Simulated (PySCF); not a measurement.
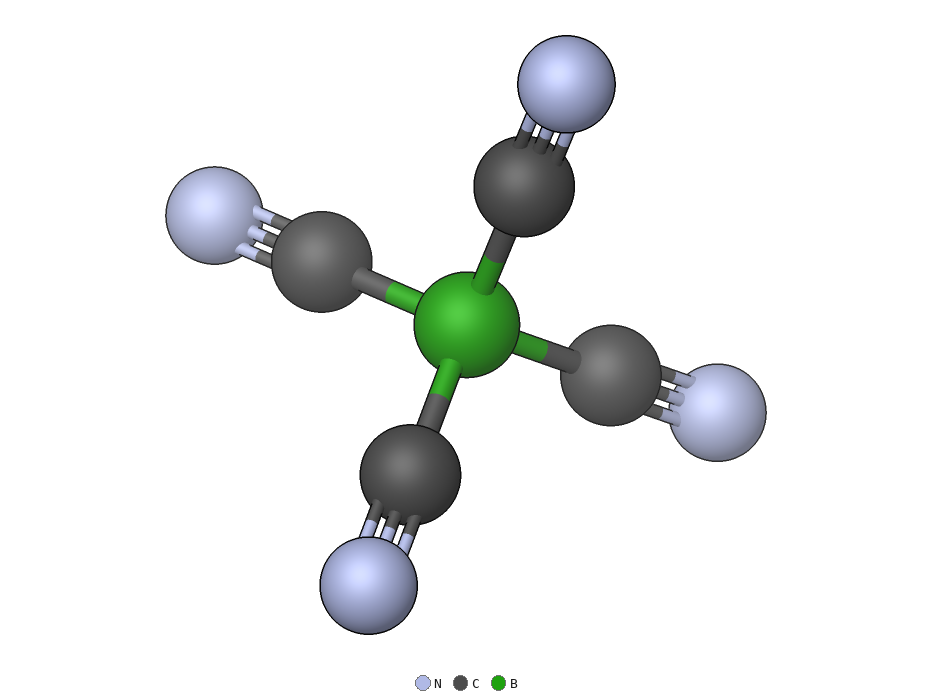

State: charge −1, singlet. Computed geometry: GFN2-xTB optimisation. No frequency run is at hand to confirm it as a minimum. Properties computed with CAM-B3LYP/def2-SVPD, gas phase (PySCF 2.14.0).

**Estimate the mean static polarisability.**

74.8 bohr³.

**Give the HOMO energy (Kohn–Sham orbital) at this level.**

−7.51 eV.

The geometry is semi-empirical. Around B such bond lengths and angles can be off by a tenth of an ångström or more and by several degrees, and values that hang on the shape move with them.

Cost: the TDDFT CAM-B3LYP/def2-SVPD run behind this (9 atoms in its input) took 62 s (wall time) on one thread (processor not recorded).
